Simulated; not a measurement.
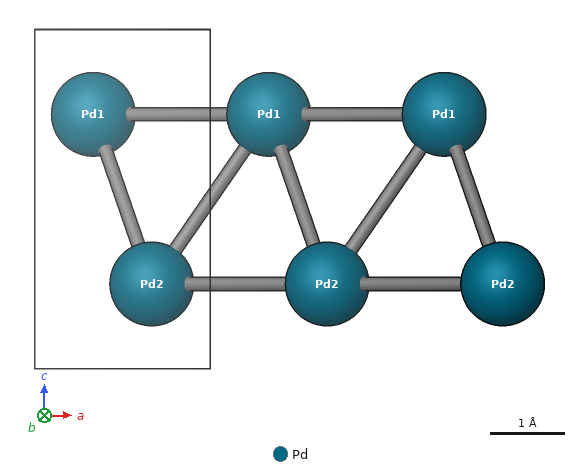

A crystal of Pd (built on the hcp type), before the relaxation. A ball-and-stick model of the cell of the calculation, repeated 3 × 1 × 1 with one cell outlined, seen along the b axis.

Method: DFT r2SCAN, scalar-relativistic, plane waves, PAW.

The input:
```yaml
crystal:
  lattice:
    - [2.7690414778, 0.0, 0.0]
    - [-1.3845207389, 2.3980602639, 0.0]
    - [0.0, 0.0, 4.6367740003]
  atoms:
    - { symbol: Pd, position: [0.3333333333, 0.6666666667, 0.75] }
    - { symbol: Pd, position: [0.6666666667, 0.3333333333, 0.25] }
basis:
  ecutwfc: 500
  ecutrho_ratio: 4
kpoints:
  mp_grid: { grid: [18, 18, 10] }
hamiltonian:
  xc: r2scan
scf:
  occupations: { method: gaussian, width: 0.05 }
output:
  forces: true
  stress: true
  eigenvalues: true
relax:
  f_tol: 0.02
  max_steps: 40
  cell: { stress_tol: 0.2, fix: [volume] }
```

Question: Predict the outcome.

Answer: After 2 accepted moves (3 points after the start) the energy has fallen by 0.6 meV per atom. All forces vanish by symmetry, so only the cell relaxes. Pressure: −4.56 GPa at the start and −4.51 GPa at the end. At 1 point the geometry stayed and the basis and grid were re-selected for the new cell (energy shift of less than 0.05 meV per atom at most each time). The atoms keep their places relative to the cell (all moves are under 0.005 Å). The drawn cell changes at constant volume: a = b 2.769 → 2.759 Å (−0.4 %), c 4.637 → 4.672 Å (+0.8 %). Near-neighbour distances that change, for instance: Pd1–Pd2 2.816 → 2.827 Å, Pd1–Pd1 2.769 → 2.759 Å. The space group stays P6_3/mmc (No. 194).

Final geometry:

```
Pd
1.0
     2.75855    0.00000    0.00000
    -1.37927    2.38897    0.00000
     0.00000    0.00000    4.67212
Pd
2
Direct
  0.33333 0.66667 0.75000
  0.66667 0.33333 0.25000
```

Timing: the r2SCAN fixed-volume relaxation behind this (2 atoms in its input) needed 30 s of wall time on 2 threads (processor not recorded). The program was a development build.
